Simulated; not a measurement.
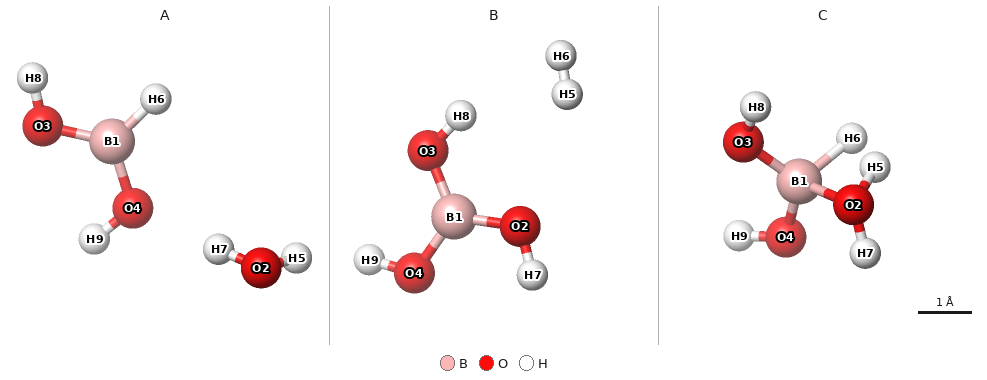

Three geometries of BH$_{5}$O$_{3}$: a saddle point and the two minima that it joins, in shuffled order. Style: ball-and-stick. Shown at a tilt. Sticks join atoms that are closer than about 1.2 times the sum of their covalent radii (a little more with hydrogen).

Stationary points at PBE0-D4/def2-TZVP, single-point energies with wB97M-V, B3LYP-D4, CCSD(T)/CBS, r2SCAN0-D4 (def2-TZVPP where no basis is named). The energies are electronic, without zero-point or thermal terms, and both ends are the minima reached downhill from the saddle, with any fragments still in contact. CCSD(T)/CBS stands for a frozen-core estimate: MP2 correlation extrapolated from def2-TZVPP and def2-QZVPP, CCSD(T) minus MP2 from the smaller set.

Question: Identify the saddle point and describe the reaction.

Answer: Frame C is the saddle point. Counted by bonded pieces, B holds BH₃O₃ + H₂ and A holds BH₃O₂ + H₂O. From B over the saddle to A, bonds form: B1–H6 (3.81 → 1.42 → 1.20 Å), O2–H5 (2.72 → 1.20 → 0.96 Å). Bonds break: B1–O2 (1.37 → 1.59 → 3.84 Å), H5–H6 (0.75 → 1.07 → 4.06 Å). The saddle has one imaginary mode, 1402i cm⁻¹. With wB97M-V the barrier is 55.2 kcal/mol from B and 34.0 kcal/mol from A, and A lies 21.2 kcal/mol above B.

```
      level  barrier from B (kcal/mol)  barrier from A (kcal/mol)  A less B (kcal/mol)
    wB97M-V                       55.2                       34.0                 21.2
   B3LYP-D4                       56.7                       35.9                 20.7
CCSD(T)/CBS                       57.6                       37.2                 20.3
 r2SCAN0-D4                       54.4                       32.2                 22.2
```

Against CCSD(T)/CBS, B3LYP-D4 comes closest on the barrier from B (−0.9 kcal/mol) and r2SCAN0-D4 misses most (−3.2 kcal/mol).

Limits of the set-up: the start holds two separate molecules, 2.2 Å apart at their closest, whose relative position is a soft coordinate.

Wall times with 9 atoms in the input, where recorded: B3LYP-D4/def2-TZVPP (3 runs), 1.4 to 1.5 s each; r2SCAN0-D4/def2-TZVPP (3 runs), 2.2 to 2.5 s each; wB97M-V/def2-TZVPP (3 runs), 4 to 4.3 s each; PBE0-D4/def2-TZVP vibrational analysis (3 runs), 49 to 54 s each. They ran on 4 threads (processor not recorded). Each time covers all that its run computed. The program was a development build.
